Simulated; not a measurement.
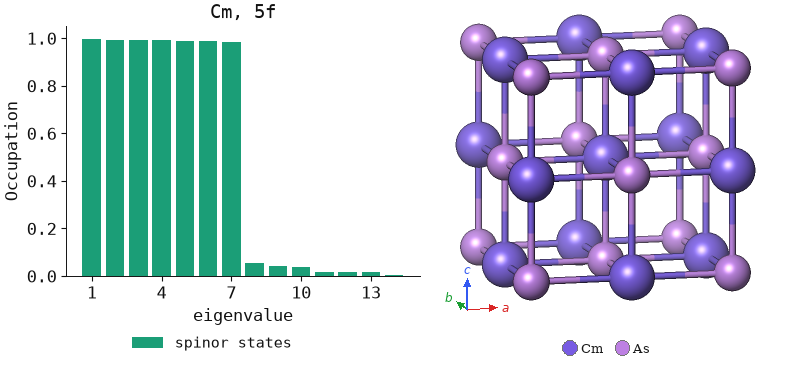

Eigenvalues of the local occupation matrix of the f shell (Löwdin-orthogonalised atomic projectors). The structure is drawn too.

System: CmAs, space group Fm-3m (No. 225), 2 atoms in the cell, rocksalt type.

Method: DFT PBE, spin-orbit coupling, plane waves, PAW, 10×10×10 k mesh, 420 eV cutoff, Gaussian smearing of 0.05 eV.

What configuration do these occupations show?

Counting eigenvalues over 0.6 as filled, Cm has 7 filled f states (f⁷); the eigenvalues sum to 7.1. The small eigenvalues come from mixing with neighbours' orbitals.

The run is magnetic, with a net spin moment of 6.6 μB a cell, so time reversal doesn't pair the spinor levels. The run may have settled in a state above the lowest, so this need not be the ground state.

Cost: a run of the PBE single point with spin-orbit coupling behind this (2 atoms in its input) took 37 s on 4 threads of Arm Neoverse V1, with a peak memory of 0.89 GiB. The host was shared, so the time is rough. The program was a development build.
